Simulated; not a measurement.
# The band structure of antimonene 3 layers in an electric field

Antimonene 3 layers, with a = 4.066 Å in the plane. A PBE calculation by the program (a plane-wave cutoff of 420 eV and 12 × 12 × 1 k-points). The field stands at right angles to the layer. Each panel has its zero at its own valence-band top.

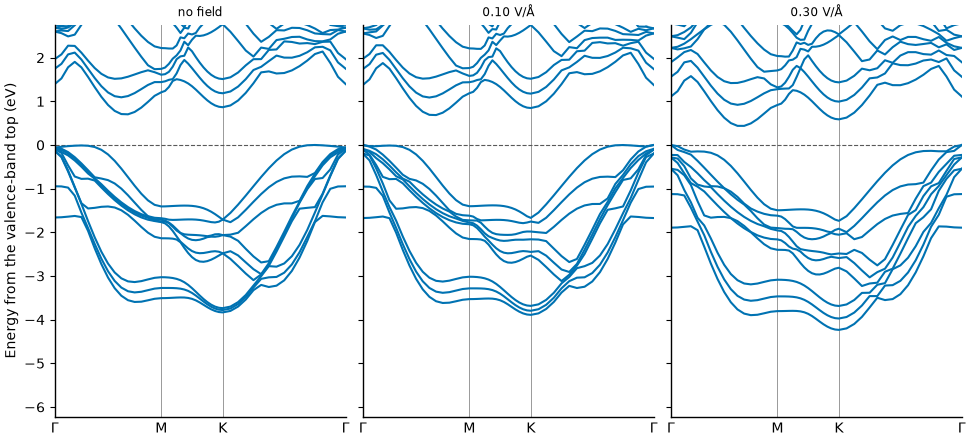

| field | gap on the path (eV) | smallest vertical gap (eV) | valence top | conduction bottom |
| --- | --- | --- | --- | --- |
| no field | 0.70 | 1.13 | between Γ and K (about 25 % of the way from Γ) | between M and Γ (about 31 % of the way from M) |
| 0.10 V/Å | 0.69 | 1.11 | Γ | between M and Γ (about 31 % of the way from M) |
| 0.30 V/Å | 0.44 | 0.96 | Γ | between M and Γ (about 31 % of the way from M) |

The gap on this path is largest with no field, 0.70 eV, and smallest with 0.30 V/Å, 0.44 eV. Spin–orbit coupling is left out.

Wall times of the underlying runs (PBE-D3(BJ), Sb, 6 atoms, k-mesh 12×12×1, cutoff 420 eV), all on 4 threads of Intel Xeon at 2.50GHz (Skylake/Cascade Lake), shared host:

| run | runs | wall time |
| --- | --- | --- |
| SCF, bands and DOS | 1 | 47 s |
| SCF and bands | 2 | 44 to 50 s each |
